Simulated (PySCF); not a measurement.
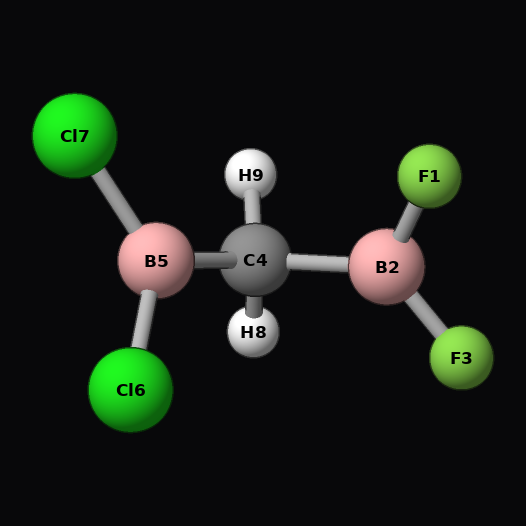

The questions are on isotropic NMR shieldings of the F atoms. Geometry: a frame of a GFN2-xTB molecular-dynamics simulation, not a minimum. Level of theory: GIAO PBE0/pcSseg-1 NMR shielding, non-relativistic, gas phase (PySCF 2.14.0).

List the isotropic NMR shieldings of the F atoms.

| atom | σ (ppm) |
| --- | --- |
| F1 | 222.7 |
| F3 | 241.2 |

The PBE0/pcSseg-1 NMR shielding run behind this (9 atoms in its input) needed 26 s of wall time on one thread (processor not recorded).
